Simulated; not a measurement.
A series of calculations on HfPH₆O₃Cl

Part 1: Relaxation

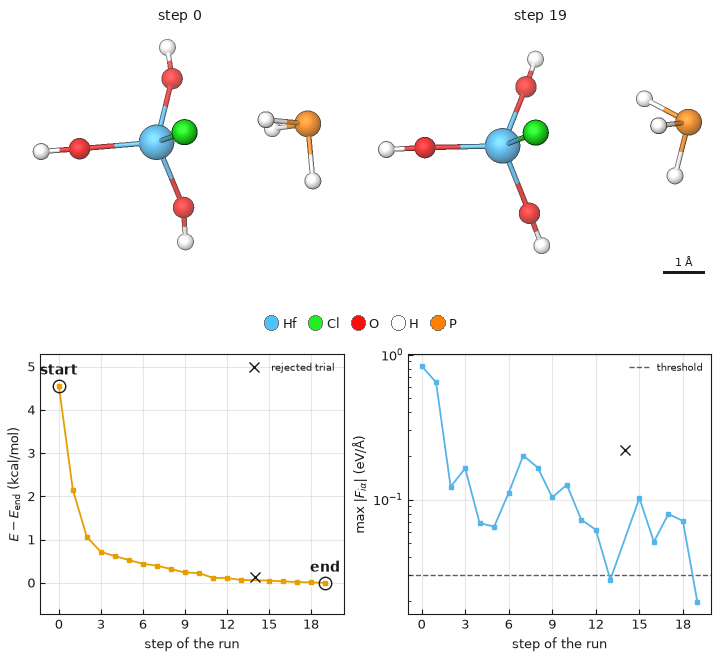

First and last geometry of a relaxation of HfPH$_{6}$O$_{3}$Cl, with the history of the run. Style: ball-and-stick. Shown face on.

The run was meant to prepare an end point of a later path (reaction) calculation, from a guessed geometry; whether the relaxed structure still is that end point isn't judged here.

Level of theory: RKS B3LYP/def2-SVP.

The input:
```yaml
crystal:
  periodic: [false, false, false]
  atoms:
    - { symbol: Hf, position_ang: [-0.083128, -0.198882, 0.237834] }
    - { symbol: Cl, position_ang: [-0.169106, -0.263857, 2.725826] }
    - { symbol: O, position_ang: [1.702311, -0.420828, -0.463807] }
    - { symbol: H, position_ang: [2.463659, -0.761839, -0.936947] }
    - { symbol: O, position_ang: [-0.976873, 1.351115, -0.493304] }
    - { symbol: H, position_ang: [-1.590696, 1.89899, -0.987757] }
    - { symbol: O, position_ang: [-1.09387, -1.729949, -0.315282] }
    - { symbol: H, position_ang: [-1.615022, -2.508202, -0.525937] }
    - { symbol: P, position_ang: [1.793009, 2.897936, 1.315837] }
    - { symbol: H, position_ang: [2.972565, 2.093594, 1.38864] }
    - { symbol: H, position_ang: [1.509088, 2.518869, -0.030478] }
    - { symbol: H, position_ang: [0.976263, 1.894254, 1.913373] }
basis:
  gaussian: { orbitals: def2-SVP }
hamiltonian:
  xc: b3lyp
relax:
  f_tol: 0.03
  max_steps: 50
```

Run as
```bash
dft run input.yaml --threads 4 --pin off --max-ram 5120MiB --backend cpu --events-out ev --progress --plain --runs-dir out
```

Did the run converge, and what did it change?

Answer. It converged. After 18 accepted moves (19 points after the start) the energy has fallen by 4.56 kcal/mol. Largest force component: 0.84 eV/Å at the start, 0.019 eV/Å at the end. The line search rejected the trial step at point 14 of the run, counted from 0. The forces were under the threshold at step 13 (counted from 0), but the run went on from there. The largest move after the best rigid fit is that of H11, 0.88 Å. By element the largest moves are H 0.88 Å, P 0.52 Å, O 0.41 Å, Hf 0.36 Å, Cl 0.25 Å. Some distances before and after: Hf1–H12 2.883 → 4.024 Å, Hf1–H11 3.161 → 3.819 Å, Hf1–Cl2 2.490 → 2.403 Å, Hf1–O7 1.916 → 1.925 Å. Among the angles between lasting bonds that change: Hf1–O5–H6 161.5° → 174.3°, Hf1–O3–H4 162.6° → 174.2°, Cl2–Hf1–O7 104.4° → 108.4°. The run took 65 s on 4 threads of Arm Neoverse V1, with other jobs on the host, peak memory 0.43 GiB.

Limits of the set-up: the start holds two separate molecules, 2.6 Å apart at their closest, whose relative position is a soft coordinate and is computed without a dispersion correction.

Part 2: Relaxation

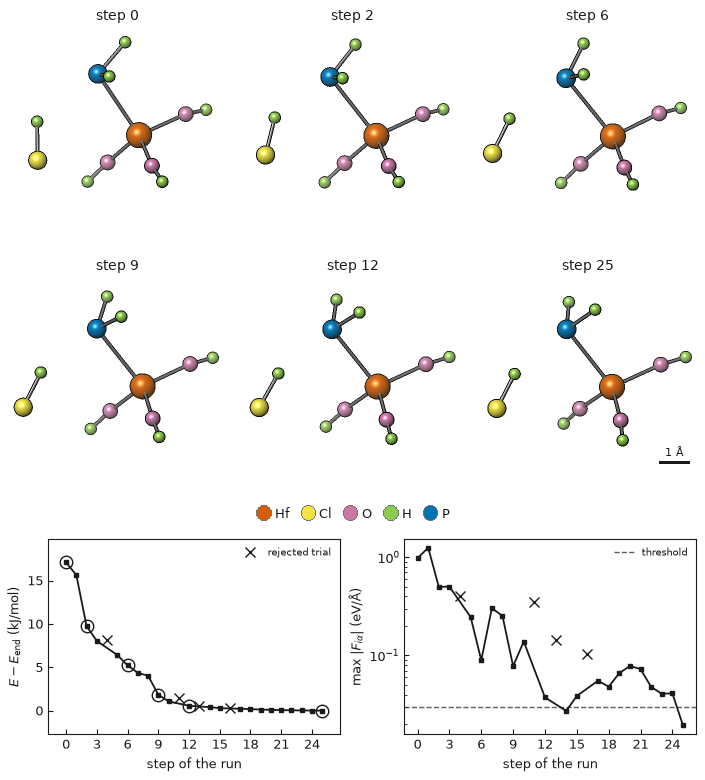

Frames of a relaxation of HfPH$_{6}$O$_{3}$Cl, marked on the history of the run. A ball-and-stick model, seen at a tilt.

The run was meant to prepare an end point of a later path (reaction) calculation, from a guessed geometry; whether the relaxed structure still is that end point isn't judged here.

All numbers below come from an electronic-structure code, RKS B3LYP/def2-SVP.

Input file:
```yaml
crystal:
  periodic: [false, false, false]
  atoms:
    - { symbol: Hf, position_ang: [0.172159, 0.405717, -0.344342] }
    - { symbol: Cl, position_ang: [1.174515, -0.994746, 2.956391] }
    - { symbol: O, position_ang: [1.692209, -0.663273, -0.872175] }
    - { symbol: H, position_ang: [2.379325, -1.197584, -1.273062] }
    - { symbol: O, position_ang: [-0.578012, 1.387594, -1.829085] }
    - { symbol: H, position_ang: [-1.189764, 1.674563, -2.509875] }
    - { symbol: O, position_ang: [-1.264968, -0.559226, 0.531201] }
    - { symbol: H, position_ang: [-1.565065, -1.275289, 1.097217] }
    - { symbol: P, position_ang: [0.982333, 2.201366, 1.34298] }
    - { symbol: H, position_ang: [2.379105, 2.07256, 0.999014] }
    - { symbol: H, position_ang: [0.77483, 3.408274, 0.579219] }
    - { symbol: H, position_ang: [0.931535, 0.311244, 3.150516] }
basis:
  gaussian: { orbitals: def2-SVP }
hamiltonian:
  xc: b3lyp
relax:
  f_tol: 0.03
  max_steps: 50
```

Command:
```bash
dft run input.yaml --threads 4 --pin off --max-ram 5120MiB --backend cpu --events-out ev --progress --plain --runs-dir out
```

What happens along the run?

The energy falls by 17.1 kJ/mol in 21 accepted moves (25 points after the start). Largest force component: 0.98 eV/Å at the start, 0.019 eV/Å at the end. The line search rejected the trial steps at points 4, 11, 13, 16 of the run, counted from 0. The forces were under the threshold at step 14 (counted from 0), but the run went on from there. H11 moves most after the best rigid fit: 1.12 Å. By element the largest moves are H 1.12 Å, Cl 0.58 Å, P 0.26 Å, O 0.22 Å, Hf 0.13 Å. Among the contacts that change: Hf1–P9 2.594 → 2.659 Å, Cl2–H12 1.343 → 1.313 Å, P9–H10 1.444 → 1.427 Å, Hf1–O7 1.940 → 1.926 Å. Among the angles between lasting bonds that change: Hf1–O7–H8 150.2° → 169.9°, Hf1–O5–H6 161.0° → 172.2°, O3–Hf1–P9 108.4° → 103.0°. Among other motions, groups turn about Hf1–P9 by about 55°. From step 0 to 2: Cl2 moves most (0.31 Å), energy −7.35 kJ/mol. From step 2 to 6: Cl and H atoms move most (0.27 Å), energy −4.51 kJ/mol. From step 6 to 9: H10 moves most (0.39 Å), energy −3.38 kJ/mol. From step 9 to 12: H11 moves most (0.25 Å), energy −1.28 kJ/mol. From step 12 to 25: H8 moves most (0.27 Å), energy −0.56 kJ/mol.

```json
{"step": "0", "E − E(0), kJ/mol": "0.00", "largest force component, eV/Å": "0.9776", "note": ""}
{"step": "1", "E − E(0), kJ/mol": "-1.45", "largest force component, eV/Å": "1.2520", "note": ""}
{"step": "2", "E − E(0), kJ/mol": "-7.35", "largest force component, eV/Å": "0.4990", "note": ""}
{"step": "3", "E − E(0), kJ/mol": "-9.05", "largest force component, eV/Å": "0.5023", "note": ""}
{"step": "4", "E − E(0), kJ/mol": "-8.99", "largest force component, eV/Å": "0.4016", "note": "rejected"}
{"step": "5", "E − E(0), kJ/mol": "-10.67", "largest force component, eV/Å": "0.2462", "note": ""}
{"step": "6", "E − E(0), kJ/mol": "-11.86", "largest force component, eV/Å": "0.0895", "note": ""}
{"step": "7", "E − E(0), kJ/mol": "-12.74", "largest force component, eV/Å": "0.3033", "note": ""}
{"step": "8", "E − E(0), kJ/mol": "-13.05", "largest force component, eV/Å": "0.2526", "note": ""}
{"step": "9", "E − E(0), kJ/mol": "-15.24", "largest force component, eV/Å": "0.0779", "note": ""}
{"step": "10", "E − E(0), kJ/mol": "-16.02", "largest force component, eV/Å": "0.1388", "note": ""}
{"step": "11", "E − E(0), kJ/mol": "-15.63", "largest force component, eV/Å": "0.3480", "note": "rejected"}
{"step": "12", "E − E(0), kJ/mol": "-16.52", "largest force component, eV/Å": "0.0375", "note": ""}
{"step": "13", "E − E(0), kJ/mol": "-16.50", "largest force component, eV/Å": "0.1449", "note": "rejected"}
{"step": "14", "E − E(0), kJ/mol": "-16.68", "largest force component, eV/Å": "0.0273", "note": ""}
{"step": "15", "E − E(0), kJ/mol": "-16.79", "largest force component, eV/Å": "0.0388", "note": ""}
{"step": "16", "E − E(0), kJ/mol": "-16.79", "largest force component, eV/Å": "0.1039", "note": "rejected"}
{"step": "17", "E − E(0), kJ/mol": "-16.87", "largest force component, eV/Å": "0.0554", "note": ""}
{"step": "18", "E − E(0), kJ/mol": "-16.91", "largest force component, eV/Å": "0.0481", "note": ""}
{"step": "19", "E − E(0), kJ/mol": "-16.96", "largest force component, eV/Å": "0.0661", "note": ""}
{"step": "20", "E − E(0), kJ/mol": "-16.99", "largest force component, eV/Å": "0.0782", "note": ""}
{"step": "21", "E − E(0), kJ/mol": "-17.02", "largest force component, eV/Å": "0.0727", "note": ""}
{"step": "22", "E − E(0), kJ/mol": "-17.05", "largest force component, eV/Å": "0.0479", "note": ""}
{"step": "23", "E − E(0), kJ/mol": "-17.06", "largest force component, eV/Å": "0.0408", "note": ""}
{"step": "24", "E − E(0), kJ/mol": "-17.07", "largest force component, eV/Å": "0.0412", "note": ""}
{"step": "25", "E − E(0), kJ/mol": "-17.08", "largest force component, eV/Å": "0.0194", "note": ""}
```

Limits of the set-up: the start holds two separate molecules, 2.6 Å apart at their closest, whose relative position is a soft coordinate and is computed without a dispersion correction.

Part 3: Path

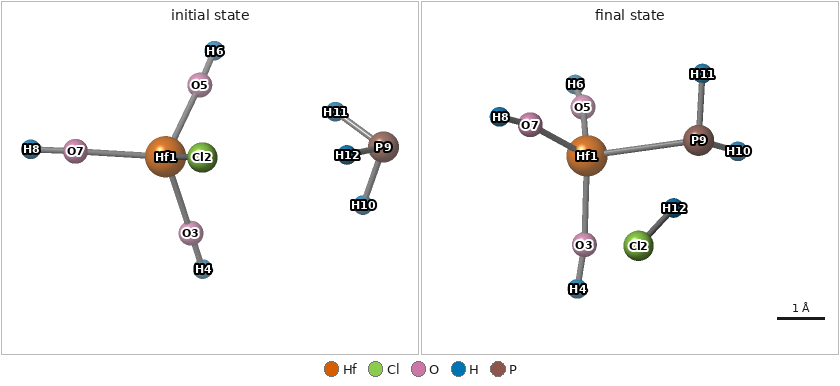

The two relaxed end points of a path for HfPH$_{6}$O$_{3}$Cl, made up at the start of HfH₃O₃Cl and PH₃. A ball-and-stick model, seen face on.

Computed with RKS B3LYP/def2-SVP.

Set-up: 5 movable images; climbing image; force threshold 0.05 eV/Å; iteration limit 60.

Start:
```xyz
12

Hf   -0.2285   -0.5148    0.1574
Cl   -0.2776   -0.3855    2.5560
O     1.5809   -0.8277   -0.4270
H     2.4502   -0.9575   -0.8063
O    -0.8985    1.1327   -0.5883
H    -1.2224    1.9100   -1.0433
O    -1.3513   -1.9774   -0.3943
H    -1.8763   -2.6915   -0.7561
P     2.0895    3.3064    1.4484
H     2.9930    2.3742    0.8455
H     1.0665    3.0639    0.4783
H     1.5629    2.3383    2.3578
```

End:
```xyz
12

Hf    0.2013    0.3065   -0.4708
Cl    1.5006   -0.8073    3.4788
O     1.7861   -0.7617   -0.7108
H     2.4861   -1.4128   -0.7762
O    -0.3133    1.2197   -2.0911
H    -0.6096    1.5572   -2.9368
O    -1.2969   -0.5612    0.3732
H    -1.9423   -1.1297    0.7958
P     0.9539    2.0906    1.3515
H     1.8552    2.8655    0.5610
H    -0.1477    2.9935    1.2568
H     1.4146    0.4108    2.9967
```

> What barrier does the band find between them, and by what path?

The highest point, image 3, lies 1.74 eV above the start and 0.24 eV above the end; the end is at +1.49 eV relative to the start. Breaking: Hf1–Cl2 (2.40 → 2.99 at the top → 4.30 Å), P9–H12 (1.43 → 1.80 at the top → 2.40 Å). Forming: Cl2–H12 (3.29 → 1.49 at the top → 1.31 Å), Hf1–P9 (4.65 → 2.73 at the top → 2.66 Å). The band converged in 34 iterations. The largest component of the band force went from 18 to 0.049 eV/Å. The climbing image converged on the top of the path. Its vibrational analysis gives one imaginary mode (451i cm⁻¹), as a transition state must have.

Energies of the converged images:

```tsv
image	path (Å)	E (eV)
0	0.00	0.000
1	2.13	0.027
2	4.27	0.442
3	6.40	1.736
4	7.21	1.584
5	8.02	1.505
6	8.82	1.494
```

The geometry at the top of the path:

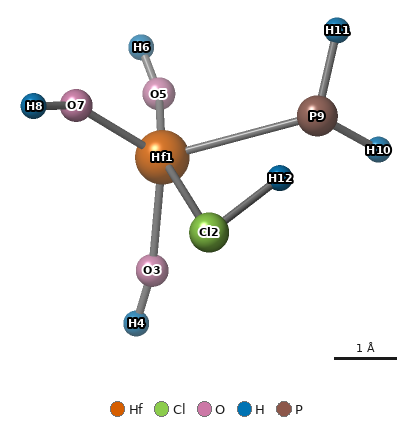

Limits of the set-up: the start holds two separate molecules, 3.0 Å apart at their closest, whose relative position is a soft coordinate and is computed without a dispersion correction.

Cost: 9.1 min on 4 threads of Arm Neoverse V1, with other jobs on the host, peak memory 0.5 GiB.
